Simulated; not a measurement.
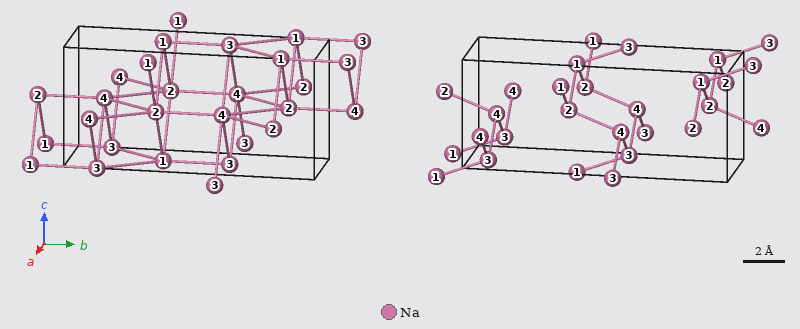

Two geometries of crystalline Na (built on the black phosphorus_64 type) (coarse preliminary run), drawn at one scale. One is the start of a relaxation, the other its converged end. Style: ball-and-stick. Shown: the conventional cell (2 times the calculation's cell), slightly off an axis. Lengths and directions refer to the drawn axes.

Theory: DFT PBEsol, scalar-relativistic, plane waves, PAW. Set-up: plane-wave cutoff 420 eV; k-point mesh 4 × 4 × 4; occupations gaussian; smearing width 0.1 eV; no spin polarisation; cell and atoms relaxed; force threshold 0.04 eV/Å; at most 70 steps.

Which geometry has the lower energy?

Answer. The left one is the relaxed one. Case: black phosphorus type (Cmce, No. 64). After 5 accepted moves (6 points after the start) the energy has fallen by 1.472 eV per cell of the calculation. Largest force component: 0.8 eV/Å at the start, 0.0052 eV/Å at the end. The pressure goes from 1.94 to 0.06 GPa. At 1 point the geometry stayed and the basis and grid were re-selected for the new cell (energy shift of 0.7 meV per cell of the calculation at most each time). The largest moves relative to the cell, 0.70 Å, are those of Na1, Na2, Na3 and Na4. Na2 goes along [0 −1 −3]. The drawn cell changes as follows: a 4.191 → 3.865 Å (−7.8 %), b 13.295 → 12.577 Å (−5.4 %), c 5.546 → 6.101 Å (+10.0 %); the volume changes by −4.0 %. Some distances before and after: Na1–Na3 4.661 → 3.527 Å, Na1–Na2 2.746 → 3.615 Å, Na1–Na2 (another image) 4.314 → 3.608 Å, Na1–Na3 (another image) 2.791 → 3.339 Å. New bonds form: Na1–Na3 (4.66 → 3.53 Å), Na2–Na4 (4.66 → 3.53 Å). Among the angles between lasting bonds that change: Na2–Na1–Na2 99.5° → 64.6°, Na2–Na1–Na3 103.4° → 89.9°. The space group (tolerance 0.01 Å) goes from Cmce (No. 64) to Fmmm (No. 69).

Time and hardware: the PBEsol cell relaxation behind this (4 atoms in its input) took 11 s of wall time on one thread (processor not recorded). The program was a development build.
